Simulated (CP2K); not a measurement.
# CH8AlNOSi (SMILES [NH2][AlH][CH2][SiH2]O) at PM6

What is the vertical electron affinity of CH8AlNOSi at PM6? 

Program for the calculation: CP2K 2026.2.

3 further runs of the same task are left out: 1 that didn't finish, 2 set aside as unsound or not needed.

### 1 Starting point

The species is CH8AlNOSi (13 atoms), meant as a singlet with charge 0. As SMILES, `[NH2][AlH][CH2][SiH2]O`. Geometry: a rough force-field guess. This is one conformer, not always the lowest.

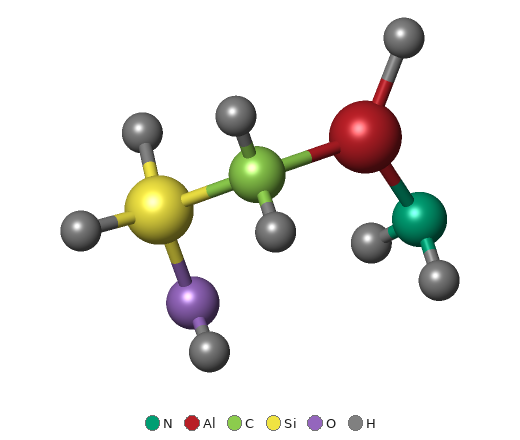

The structure, seen from a chosen angle (nitrogen teal, aluminium red, carbon green, silicon yellow, oxygen purple, hydrogen grey).

### 2 Energy and forces at PM6

run.inp reads:

```
&FORCE_EVAL
 METHOD QUICKSTEP
 &DFT
  CHARGE 0
  MULTIPLICITY 1
  &QS
   METHOD PM6
   EPS_DEFAULT 1.0E-10
   &SE
    &COULOMB
     CUTOFF [angstrom] 50
     RC_RANGE [angstrom] 0
    &END
    &EXCHANGE
     CUTOFF [angstrom] 50
     RC_RANGE [angstrom] 0
    &END
   &END
  &END
  &POISSON
   PERIODIC NONE
   POISSON_SOLVER ANALYTIC
  &END
  &SCF
   SCF_GUESS ATOMIC
   EPS_SCF 1.0E-06
   MAX_SCF 100
   &DIAGONALIZATION
    ALGORITHM STANDARD
   &END
   &MIXING
    METHOD DIRECT_P_MIXING
    ALPHA 0.4
   &END
  &END
  &PRINT
   &MOMENTS
    PERIODIC F
    REFERENCE COM
    MAX_MOMENT 1
   &END
   &MO ON
    ENERGIES T
    OCCUPATION_NUMBERS T
    NDIGITS 6
    &EACH
     QS_SCF 0
    &END
    ADD_LAST NUMERIC
   &END
   &HIRSHFELD OFF
   &END
  &END
 &END
 &SUBSYS
  &CELL
   ABC [angstrom] 14.6 13.5 14.3
   PERIODIC NONE
  &END
  &COORD
   UNIT bohr
   N     -4.0767062     1.3046669     1.5953068
   Al    -1.6223299    -0.9688626     2.5600120
   C      1.8150819    -0.6289009     1.1695515
   Si     1.9645593    -0.8688961    -2.3323000
   O      0.1249109     1.5520321    -3.6227940
   H     -3.4852219     3.2174477     2.0125583
   H     -4.2547184     1.2965411    -0.3856931
   H     -2.2007750    -3.1522521     4.4812965
   H      3.0819543    -2.1278316     2.0654707
   H      2.6722617     1.2319125     1.7916493
   H      0.6466643    -3.3026743    -3.0273413
   H      4.4661787    -0.7761105    -3.2546753
   H      0.9068796     3.1577324    -3.0250736
  &END
  &TOPOLOGY
   &CENTER_COORDINATES
   &END
  &END
 &END
 &PRINT
  &FORCES ON
  &END
 &END
&END

&GLOBAL
 PROJECT run
 RUN_TYPE ENERGY_FORCE
 PRINT_LEVEL MEDIUM
&END
```

On the command line:

```
$ OMP_NUM_THREADS=1 cp2k.psmp run.inp > run.out
```

What it wrote:

```text
CP2K| version string:                                       CP2K version 2026.2
[...]
 GLOBAL| Method name                                                        CP2K
[...]
 GLOBAL| Run type                                                   ENERGY_FORCE
[...]
                             - Atoms:                                         13
[...]
                             - Spherical basis functions:                     38
[...]
 Number of electrons:                                                         30
[...]
     1 P_Mix/Diag. 0.40E+00    0.0     0.86677420       -22.6254370574 -2.26E+01
[...]
    17 DIIS/Diag.  0.66E-07    0.0     0.00000019       -30.4056115870 -2.94E-12
  *** SCF run converged in    17 steps ***
  Core-core repulsion energy [eV]:                           1892.61340723549233
  Core Hamiltonian energy [eV]:                             -1363.25442187602130
  Two-electron integral energy [eV]:                        -2713.47550729489967
  Electronic energy [eV]:                                   -2719.99217552347136
  Total energy [eV]:                                         -827.37876828797903
  Atomic reference energy [eV]:                               824.86165435649025
  Heat of formation [kcal/mol]:                               -58.04603081441149
[...]
 SE_DIPOLE| Moment [Debye]         -3.34810803      -1.20840467      -1.06377217
 SE_DIPOLE| Derivative [a.u.]       0.00000000       0.00000000       0.00000000
 ENERGY| Total FORCE_EVAL ( QS ) energy [hartree]            -30.405611587028190
 FORCES| Atomic forces [hartree/bohr]
 FORCES|   Atom     x               y               z               |f|
 FORCES|      1  1.87345559E-02  1.11041514E-02  1.85210211E-03   2.18567163E-02
 FORCES|      2  5.49351108E-03  8.60596980E-03 -2.18347333E-02   2.41038785E-02
 FORCES|      3  2.00833524E-02  6.02016356E-03 -3.48119829E-03   2.12532857E-02
 FORCES|      4 -5.79264664E-02 -1.64963222E-02  3.34585440E-02   6.88990445E-02
 FORCES|      5  3.30114304E-02 -4.88508083E-03  1.91674758E-02   3.84839015E-02
 FORCES|      6 -6.90950316E-03 -2.41889149E-02 -6.16858544E-03   2.59016656E-02
 FORCES|      7  6.35749379E-04  1.20402303E-03  9.33781641E-03   9.43655997E-03
 FORCES|      8  6.86833458E-04  4.57003915E-03 -3.68105876E-03   5.90823084E-03
 FORCES|      9 -1.07313969E-02  7.85679048E-03 -7.50386010E-03   1.52708858E-02
 FORCES|     10 -8.86165014E-03 -1.00413431E-02 -1.16590119E-03   1.34430927E-02
 FORCES|     11  8.42177620E-03  1.38409645E-02 -2.46312286E-03   1.63879708E-02
 FORCES|     12  1.27644807E-02  3.85607190E-03 -6.30518904E-03   1.47498023E-02
 FORCES|     13 -1.54026729E-02 -1.44651282E-03 -1.12122894E-02   1.91062860E-02
[...]
```

Wall time 0.42 s (1 thread of Arm Neoverse N1, shared host); peak memory 0.14 GiB.

### 3 The doublet anion, same level

run.inp reads:

```
&GLOBAL
 PROJECT run
 RUN_TYPE ENERGY_FORCE
 PRINT_LEVEL MEDIUM
&END GLOBAL

&FORCE_EVAL
 METHOD QS
 &DFT
  CHARGE -1
  MULTIPLICITY 2
  UKS T
  ! Quickstep
  &QS
   METHOD PM6
   EPS_DEFAULT 1.0E-10
   &SE
    &COULOMB
     CUTOFF [angstrom] 50
     RC_RANGE [angstrom] 0
    &END COULOMB
    &EXCHANGE
     CUTOFF [angstrom] 50
     RC_RANGE [angstrom] 0
    &END EXCHANGE
   &END SE
  &END QS
  &POISSON
   PERIODIC NONE
   POISSON_SOLVER ANALYTIC
  &END POISSON
  ! SCF settings
  &SCF
   SCF_GUESS ATOMIC
   EPS_SCF 1.0E-06
   MAX_SCF 150
   ADDED_MOS 4
   &DIAGONALIZATION
    ALGORITHM STANDARD
   &END DIAGONALIZATION
   &MIXING
    METHOD DIRECT_P_MIXING
    ALPHA 0.4
   &END MIXING
  &END SCF
  ! extra output
  &PRINT
   &MOMENTS
    PERIODIC F
    REFERENCE COM
    MAX_MOMENT 1
   &END MOMENTS
   &MO ON
    ENERGIES T
    OCCUPATION_NUMBERS T
    NDIGITS 6
    &EACH
     QS_SCF 0
    &END EACH
    ADD_LAST NUMERIC
   &END MO
   &HIRSHFELD OFF
   &END HIRSHFELD
  &END PRINT
 &END DFT
 ! atoms, cell and kinds
 &SUBSYS
  &CELL
   ABC 14.6 13.5 14.3
   PERIODIC NONE
  &END CELL
  &COORD
   UNIT bohr
   N     -4.0767062     1.3046669     1.5953068
   Al    -1.6223299    -0.9688626     2.5600120
   C      1.8150819    -0.6289009     1.1695515
   Si     1.9645593    -0.8688961    -2.3323000
   O      0.1249109     1.5520321    -3.6227940
   H     -3.4852219     3.2174477     2.0125583
   H     -4.2547184     1.2965411    -0.3856931
   H     -2.2007750    -3.1522521     4.4812965
   H      3.0819543    -2.1278316     2.0654707
   H      2.6722617     1.2319125     1.7916493
   H      0.6466643    -3.3026743    -3.0273413
   H      4.4661787    -0.7761105    -3.2546753
   H      0.9068796     3.1577324    -3.0250736
  &END COORD
  &TOPOLOGY
   &CENTER_COORDINATES
   &END CENTER_COORDINATES
  &END TOPOLOGY
 &END SUBSYS
 &PRINT
  &FORCES ON
  &END FORCES
 &END PRINT
&END FORCE_EVAL
```

On the command line:

```
$ OMP_NUM_THREADS=1 cp2k.psmp -i run.inp > run.out 2>&1
```

What it wrote:

```text
CP2K| version string:                                       CP2K version 2026.2
[...]
 GLOBAL| Method name                                                        CP2K
[...]
 GLOBAL| Run type                                                   ENERGY_FORCE
[...]
                             - Atoms:                                         13
[...]
                             - Spherical basis functions:                     38
[...]
 Number of electrons:                                                         16
[...]
     1 P_Mix/Diag. 0.40E+00    0.0     0.44039838       -22.1310017263 -2.21E+01
[...]
    25 DIIS/Diag.  0.48E-06    0.0     0.00000074       -30.3995966066 -8.85E-11
  *** SCF run converged in    25 steps ***
  Core-core repulsion energy [eV]:                           1892.61340723549233
  Core Hamiltonian energy [eV]:                             -1384.40867908264408
  Two-electron integral energy [eV]:                        -2670.83964099856530
  Electronic energy [eV]:                                   -2719.82849958192674
  Total energy [eV]:                                         -827.21509234643452
  Atomic reference energy [eV]:                               824.86165435649025
  Heat of formation [kcal/mol]:                               -54.27157363644424
[...]
 SE_DIPOLE| Moment [Debye]          1.81457640      -2.95923235      -5.55497016
 SE_DIPOLE| Derivative [a.u.]       0.00000000       0.00000000       0.00000000
 ENERGY| Total FORCE_EVAL ( QS ) energy [hartree]            -30.399596606592290
 FORCES| Atomic forces [hartree/bohr]
 FORCES|   Atom     x               y               z               |f|
 FORCES|      1  5.47022317E-03  1.58367148E-02  6.18489787E-03   1.78599507E-02
 FORCES|      2  2.65543393E-02  7.26256058E-03 -3.22711459E-02   4.24182105E-02
 FORCES|      3  8.58638733E-03  5.70106897E-03  3.26835521E-02   3.42701446E-02
 FORCES|      4 -4.97875376E-02 -3.90319434E-03  3.51058281E-03   5.00635398E-02
 FORCES|      5  2.05053142E-02 -1.88008820E-03  1.98108647E-02   2.85739917E-02
 FORCES|      6 -4.19905193E-03 -2.55532298E-02 -7.86219382E-03   2.70631425E-02
 FORCES|      7  4.25926329E-03  1.92091190E-04  8.52225936E-03   9.52927738E-03
 FORCES|      8 -3.07685441E-03  3.60609513E-03 -1.16080665E-03   4.88041261E-03
 FORCES|      9 -1.18289102E-02  9.02569204E-03 -8.93652803E-03   1.73564906E-02
 FORCES|     10 -8.92247335E-03 -1.03810865E-02 -4.06433228E-03   1.42792256E-02
 FORCES|     11  6.73527266E-03  1.05045244E-02 -2.72106451E-03   1.27715748E-02
 FORCES|     12  1.77274771E-02 -3.03987552E-03 -4.04052267E-03   1.84344816E-02
 FORCES|     13 -1.20234496E-02 -7.37127282E-03 -9.65556298E-03   1.70917787E-02
[...]
```

Wall time 0.5 s (1 thread of Arm Neoverse N1, shared host); peak memory 0.14 GiB.

### 4 Results

Level: PM6.

| quantity | value |
| --- | --- |
| singlet CH8AlNOSi: total energy | -30.40561 Eh |
| singlet CH8AlNOSi: dipole moment | 3.72 D |
| singlet CH8AlNOSi: HOMO energy | -9.26 eV |
| singlet CH8AlNOSi: heat of formation at this unrelaxed shape | -58.0 kcal/mol |
| singlet CH8AlNOSi: largest force on an atom | 3.543 eV/Å |
| doublet anion: total energy | -30.39960 Eh |
| doublet anion: HOMO energy (highest over α and β) | -0.05 eV |
| doublet anion: LUMO energy (lowest over α and β) | 4.95 eV |
| doublet anion: heat of formation at this unrelaxed shape | -54.3 kcal/mol |
| doublet anion: largest force on an atom | 2.574 eV/Å |
| vertical electron affinity (to the doublet anion) | -0.164 eV |

In words: The anion lies 0.16 eV (15.8 kJ/mol) above the neutral: the electron isn't bound at this level. The largest force (singlet CH8AlNOSi) is 3.54 eV/Å: the shape isn't a stationary point for this species at this level.
